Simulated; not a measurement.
```yaml
atoms:
  - { symbol: C, position_ang: [-1.0306, 1.9312, 0.2580] }
  - { symbol: O, position_ang: [-0.3938, 0.7200, 0.1021] }
  - { symbol: O, position_ang: [-0.4243, -2.7857, 0.2211] }
  - { symbol: O, position_ang: [2.5070, -1.0658, -0.7342] }
  - { symbol: Y, position_ang: [0.5691, -1.0551, -0.1382] }
  - { symbol: H, position_ang: [-0.3887, 2.7838, -0.0416] }
  - { symbol: H, position_ang: [-1.3306, 2.1094, 1.3098] }
  - { symbol: H, position_ang: [-1.9551, 1.9953, -0.3495] }
  - { symbol: H, position_ang: [-0.8901, -3.6025, 0.3900] }
  - { symbol: H, position_ang: [3.4202, -1.0817, -1.0145] }
```

Geometry: PBE0-D4/def2-SVP; core potentials replace the inner electrons of Y.

Level of theory: isolated molecule in a Gaussian basis; Kohn-Sham density functional theory, functional PBE0.

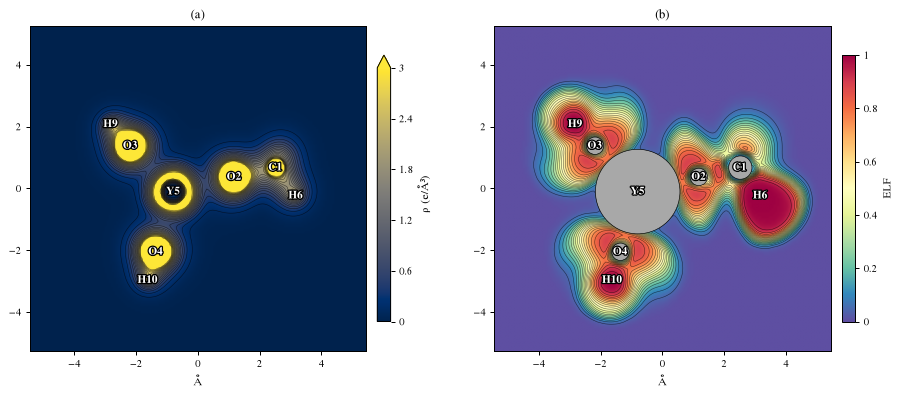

CH5O3Y. (a) electron density; (b) ELF on the plane of atoms O2, Y5 and O3. Grey discs cover the atomic cores in the ELF map.

Q: Read the bonding off the picture.

A:
- The plane passes through C, O, Y and H nuclei.
- C–O (1.38 Å): ρ is about 2.2 e/Å³ halfway, with its minimum of 1.9 e/Å³ about 0.5 Å from C; the ELF peaks at about 0.90 between the atoms: a shared but strongly polarised pair.
- Y–O (2.03 Å): the density is about 0.68 e/Å³ at the midpoint; the ELF peaks at about 0.80 in the valence shell of O, 0.5 Å from its nucleus, and drops to about 0.20 between the two atoms; an ionic contact with no shared pair.
- O–H (0.96 Å): the density is about 3.8 e/Å³ at the midpoint; the ELF climbs to about 1 towards the hydrogen, as it does in any bond to H (an ordinary covalent bond to hydrogen).
- C–H (1.11 Å): the density is about 2 e/Å³ at the midpoint; the ELF climbs to about 1 towards the hydrogen (a covalent bond by its length).

Timing: the run behind this (10 atoms in its input) took 8.7 s of wall time on 2 threads of Arm Neoverse V2. The command was `dft run input.yaml --threads 2 --pin off --max-ram 5220MiB --events-out events.jsonl --progress --plain --runs-dir runs`. The host was shared with other jobs. The program was a development build.
